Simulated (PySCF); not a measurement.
# One shape, several levels: C4H6S (2,5-dihydrothiophene)

Wanted: a comparison of 5 runs (HF/6-31G**, B3LYP/6-31G*, wB97X/def2-TZVP, MP2/STO-3G, CCSD/3-21G) of C4H6S (2,5-dihydrothiophene). Input form: a Python script.

The results are computed with PySCF 2.14.0.

**1. The structure to begin with**

C4H6S has 11 atoms, charge 0, and is taken as a singlet. As SMILES, `C1=CCSC1`. The shape is that of a PBE0-D4/def2-TZVP optimisation. This is one conformer, not always the lowest.

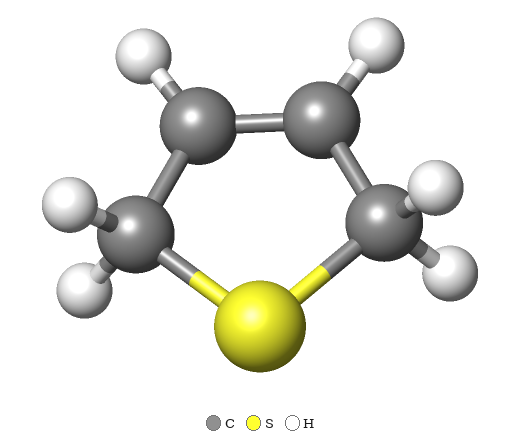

Viewed from a chosen angle; carbon grey, sulfur yellow, hydrogen white.

**2. Energy and gradient at HF/6-31G(d,p) (spherical functions) (run 1)**

run.py

```python
from pyscf import gto

mol = gto.M(
    atom='''
C    0.296770   1.008890  -0.199060
C    0.410020   0.329960   0.931960
C   -0.090630  -1.075180   0.931040
S   -0.722310  -1.370020  -0.750060
C   -0.319610   0.297940  -1.356520
H    0.627710   2.036170  -0.309910
H    0.842390   0.748930   1.834540
H    0.705260  -1.789120   1.163490
H   -0.890310  -1.220880   1.663500
H    0.368070   0.232880  -2.205080
H   -1.227380   0.800440  -1.703890
''',
    basis='6-31g**',
    charge=0,
    verbose=4,
    max_memory=1860,
    spin=0,
)

mf = mol.RHF()
mf.conv_tol = 1e-10
mf.kernel()
if not mf.converged:
    mf = mf.newton().run(mf.mo_coeff, mf.mo_occ)

etot = mf.e_tot
print('E(%s) = %.9f' % ('HF', etot))
grad = mf.nuc_grad_method().kernel()
dip = mf.dip_moment()
pop, q = mf.mulliken_pop()
```

Started as:

```bash
$ OMP_NUM_THREADS=1 python run.py
```

The log of the run:

```text
PySCF version 2.14.0

[... 65 lines left out ...]
converged SCF energy = -552.463296113287
[... 12 lines left out ...]
Dipole moment(X, Y, Z, Debye):  0.87282,  1.65619,  0.90679
[... 77 lines left out ...]
pop of  5 H 2px           0.00300
pop of  5 H 2py           0.00914
pop of  5 H 2pz           0.00164
pop of  6 H 1s            0.52913
pop of  6 H 2s            0.30759
pop of  6 H 2px           0.00355
pop of  6 H 2py           0.00294
pop of  6 H 2pz           0.00729
pop of  7 H 1s            0.52801
pop of  7 H 2s            0.30505
pop of  7 H 2px           0.00589
pop of  7 H 2py           0.00503
pop of  7 H 2pz           0.00189
pop of  8 H 1s            0.52801
pop of  8 H 2s            0.30505
pop of  8 H 2px           0.00593
pop of  8 H 2py           0.00185
pop of  8 H 2pz           0.00503
pop of  9 H 1s            0.52801
pop of  9 H 2s            0.30505
pop of  9 H 2px           0.00486
pop of  9 H 2py           0.00163
pop of  9 H 2pz           0.00633
pop of  10 H 1s           0.52801
pop of  10 H 2s           0.30506
pop of  10 H 2px          0.00715
pop of  10 H 2py          0.00324
pop of  10 H 2pz          0.00243
 ** Mulliken atomic charges  **
charge of    0C =     -0.11952
charge of    1C =     -0.11952
charge of    2C =     -0.40098
charge of    3S =      0.12547
charge of    4C =     -0.40098
charge of    5H =      0.14951
charge of    6H =      0.14951
charge of    7H =      0.15413
charge of    8H =      0.15413
charge of    9H =      0.15413
charge of   10H =      0.15413
```

It took 15 s on 1 thread of Arm Neoverse V1, shared host; peak memory 0.23 GiB.

**3. Energy and gradient at B3LYP/6-31G(d) (Cartesian functions) (run 2)**

run.py

```python
# 2,5-dihydrothiophene
from pyscf import gto, dft

molecule = gto.M(
    atom=[
    ('C', (0.296770, 1.008890, -0.199060)),
    ('C', (0.410020, 0.329960, 0.931960)),
    ('C', (-0.090630, -1.075180, 0.931040)),
    ('S', (-0.722310, -1.370020, -0.750060)),
    ('C', (-0.319610, 0.297940, -1.356520)),
    ('H', (0.627710, 2.036170, -0.309910)),
    ('H', (0.842390, 0.748930, 1.834540)),
    ('H', (0.705260, -1.789120, 1.163490)),
    ('H', (-0.890310, -1.220880, 1.663500)),
    ('H', (0.368070, 0.232880, -2.205080)),
    ('H', (-1.227380, 0.800440, -1.703890)),
],
    charge=0,
    spin=0,
    basis='6-31g*',
    verbose=4,
    max_memory=1860,
    cart=True,
)

myscf = dft.RKS(molecule)
myscf.xc = 'b3lyp'
myscf.conv_tol = 1e-10
myscf.grids.level = 5
myscf.kernel()
if not myscf.converged:
    myscf = myscf.newton().run(myscf.mo_coeff, myscf.mo_occ)

e_final = myscf.e_tot
print('E = %.10f Eh' % e_final)
grad = myscf.nuc_grad_method().kernel()
dip = myscf.dip_moment()
pop, q = myscf.mulliken_pop()
```

Started as:

```bash
$ OMP_NUM_THREADS=1 python run.py
```

The log of the run:

```text
PySCF version 2.14.0

[... 78 lines left out ...]
converged SCF energy = -554.20329915644
[... 13 lines left out ...]
Dipole moment(X, Y, Z, Debye):  0.82905,  1.57318,  0.86135
[... 64 lines left out ...]
pop of  3  S 3dzz         0.01133
pop of  4  C 1s           1.99203
pop of  4  C 2s           0.68411
pop of  4  C 3s           0.65984
pop of  4  C 2px          0.72830
pop of  4  C 2py          0.63209
pop of  4  C 2pz          0.73025
pop of  4  C 3px          0.35633
pop of  4  C 3py          0.30361
pop of  4  C 3pz          0.33277
pop of  4  C 3dxx         0.00336
pop of  4  C 3dxy         0.00859
pop of  4  C 3dxz         0.01254
pop of  4  C 3dyy        -0.00092
pop of  4  C 3dyz         0.00651
pop of  4  C 3dzz         0.00345
pop of  5  H 1s           0.52964
pop of  5  H 2s           0.32912
pop of  6  H 1s           0.52964
pop of  6  H 2s           0.32913
pop of  7  H 1s           0.52618
pop of  7  H 2s           0.29307
pop of  8  H 1s           0.52618
pop of  8  H 2s           0.29308
pop of  9  H 1s           0.52618
pop of  9  H 2s           0.29307
pop of  10  H 1s          0.52618
pop of  10  H 2s          0.29308
 ** Mulliken atomic charges  **
charge of    0C =     -0.09224
charge of    1C =     -0.09224
charge of    2C =     -0.45287
charge of    3S =      0.08478
charge of    4C =     -0.45287
charge of    5H =      0.14123
charge of    6H =      0.14123
charge of    7H =      0.18075
charge of    8H =      0.18074
charge of    9H =      0.18075
charge of   10H =      0.18074
```

Wall time 40 s (1 thread of Arm Neoverse V1, shared host); peak memory 0.93 GiB.

Runs 3 to 4 aren't shown in full; the table further down has their settings and results.

**4. A single-point energy at CCSD/3-21G (run 5)**

start.xyz

```xyz
11

C      0.296770     1.008890    -0.199060
C      0.410020     0.329960     0.931960
C     -0.090630    -1.075180     0.931040
S     -0.722310    -1.370020    -0.750060
C     -0.319610     0.297940    -1.356520
H      0.627710     2.036170    -0.309910
H      0.842390     0.748930     1.834540
H      0.705260    -1.789120     1.163490
H     -0.890310    -1.220880     1.663500
H      0.368070     0.232880    -2.205080
H     -1.227380     0.800440    -1.703890
```

job.py

```python
from pyscf import gto, cc

system = gto.M(
    atom='start.xyz',
    charge=0,
    basis='3-21g',
    verbose=3,
    max_memory=1860,
)

myscf = system.RHF()
myscf.conv_tol = 1e-10
myscf.kernel()
if not myscf.converged:
    myscf = myscf.newton().run(myscf.mo_coeff, myscf.mo_occ)

mycc = cc.CCSD(myscf, frozen=9)
mycc.kernel()
e_tot = mycc.e_tot
print(f'total energy: {e_tot:.8f} hartree')
myscf.analyze()
```

Started as:

```bash
$ OMP_NUM_THREADS=1 python job.py
```

The log of the run:

```text
converged SCF energy = -549.641187256894
E(CCSD) = -550.0974000552242  E_corr = -0.4562127983299343
total energy: -550.09740006 hartree
**** MO energy ****
MO #1   energy= -91.294146609483   occ= 2
MO #2   energy= -11.2080261556797  occ= 2
MO #3   energy= -11.2079920837321  occ= 2
MO #4   energy= -11.1914382335978  occ= 2
MO #5   energy= -11.1914052315653  occ= 2
MO #6   energy= -8.893852251642    occ= 2
MO #7   energy= -6.56888910586944  occ= 2
MO #8   energy= -6.56732279395884  occ= 2
MO #9   energy= -6.56394241370019  occ= 2
MO #10  energy= -1.15675347742105  occ= 2
MO #11  energy= -0.995698091604995 occ= 2
MO #12  energy= -0.986753973554088 occ= 2
MO #13  energy= -0.804411900808151 occ= 2
MO #14  energy= -0.743115102561098 occ= 2
MO #15  energy= -0.682949825348714 occ= 2
MO #16  energy= -0.629240809749367 occ= 2
MO #17  energy= -0.58334868677691  occ= 2
MO #18  energy= -0.564106599955184 occ= 2
MO #19  energy= -0.525258779030372 occ= 2
MO #20  energy= -0.489200082802712 occ= 2
MO #21  energy= -0.42774514883868  occ= 2
MO #22  energy= -0.375606532598683 occ= 2
MO #23  energy= -0.329626713947854 occ= 2
MO #24  energy= 0.174593278379924  occ= 0
MO #25  energy= 0.209574556481114  occ= 0
MO #26  energy= 0.243095462803308  occ= 0
MO #27  energy= 0.273207413937167  occ= 0
MO #28  energy= 0.312412888918606  occ= 0
MO #29  energy= 0.318790304483942  occ= 0
MO #30  energy= 0.337025579442916  occ= 0
MO #31  energy= 0.352764824568761  occ= 0
MO #32  energy= 0.353761691492517  occ= 0
MO #33  energy= 0.401971859458709  occ= 0
MO #34  energy= 0.542942304827357  occ= 0
MO #35  energy= 0.6020103072986    occ= 0
MO #36  energy= 0.722676551527503  occ= 0
MO #37  energy= 0.75442170404559   occ= 0
MO #38  energy= 0.777831509756439  occ= 0
MO #39  energy= 0.801142955336977  occ= 0
MO #40  energy= 0.918600219076667  occ= 0
MO #41  energy= 0.951143609375355  occ= 0
MO #42  energy= 0.963225647648086  occ= 0
MO #43  energy= 1.01532571038117   occ= 0
MO #44  energy= 1.05353220575148   occ= 0
MO #45  energy= 1.06163112352234   occ= 0
MO #46  energy= 1.10126592578269   occ= 0
MO #47  energy= 1.10664110842665   occ= 0
MO #48  energy= 1.11874039450123   occ= 0
MO #49  energy= 1.25520291096236   occ= 0
MO #50  energy= 1.25596573170211   occ= 0
MO #51  energy= 1.29733651644004   occ= 0
MO #52  energy= 1.31975970710946   occ= 0
MO #53  energy= 1.32872666037606   occ= 0
MO #54  energy= 1.33528062070678   occ= 0
MO #55  energy= 1.38709589098136   occ= 0
MO #56  energy= 1.39027504671723   occ= 0
MO #57  energy= 1.65997474131998   occ= 0
MO #58  energy= 1.67079339506639   occ= 0
MO #59  energy= 2.08926716057377   occ= 0
MO #60  energy= 2.22444338398099   occ= 0
MO #61  energy= 2.23075969960202   occ= 0
 ** Mulliken atomic charges  **
charge of    0C =     -0.10659
charge of    1C =     -0.10659
charge of    2C =     -0.23811
charge of    3S =      0.01685
charge of    4C =     -0.23811
charge of    5H =      0.11004
charge of    6H =      0.11003
charge of    7H =      0.11313
charge of    8H =      0.11311
charge of    9H =      0.11313
charge of   10H =      0.11311
Dipole moment(X, Y, Z, Debye):  0.97371,  1.84764,  1.01161
```

It took 4.8 s on 1 thread of Arm Neoverse V1, shared host; peak memory 0.2 GiB.

**5. Overview of the runs**

```tsv
run	level	Cartesian functions	integration grid	energy (Eh)	dipole moment (D) of the reference	HOMO energy (eV)	LUMO energy (eV)	wall time
1	HF/6-31G** (spherical functions)	no	–	-552.463296	2.08	-8.89	4.81	15 s
2	B3LYP/6-31G* (Cartesian functions)	yes	5	-554.203299	1.98	-5.78	0.50	40 s
3	wB97X/def2-TZVP	no	5	-554.229013	1.82	-8.55	2.50	5.8 min
4	MP2/STO-3G	no	–	-546.520292	0.99	-6.53	8.50	3 s
5	CCSD/3-21G	no	–	-550.097400	2.32	-8.97	4.75	4.8 s
```

**6. Outcome**

```
                                          quantity          value
                               run 5: total energy  -550.09740 Eh
       run 5: dipole moment (Hartree–Fock density)         2.32 D
        run 5: HOMO energy (Hartree–Fock orbitals)       -8.97 eV
        run 5: LUMO energy (Hartree–Fock orbitals)        4.75 eV
      run 5: HOMO–LUMO gap (Hartree–Fock orbitals)       13.72 eV
run 5: correlation energy (9 core orbitals frozen)     -456.2 mEh
                              run 5: T1 diagnostic          0.009
```

**Reading.** Over runs 1, 2, 3 the dipole moment (its size) runs from 1.82 D (wB97X/def2-TZVP) to 2.08 D (HF/6-31G**). The two ends differ in method and basis. Over runs 1, 2, 3 the HOMO–LUMO gap runs from 6.27 eV (B3LYP/6-31G*) to 13.71 eV (HF/6-31G**). Totals of different functionals can't be ranked against each other. In run 4 the basis is minimal, so the values are rough. All runs together took 6.8 min, the longest 5.8 min.
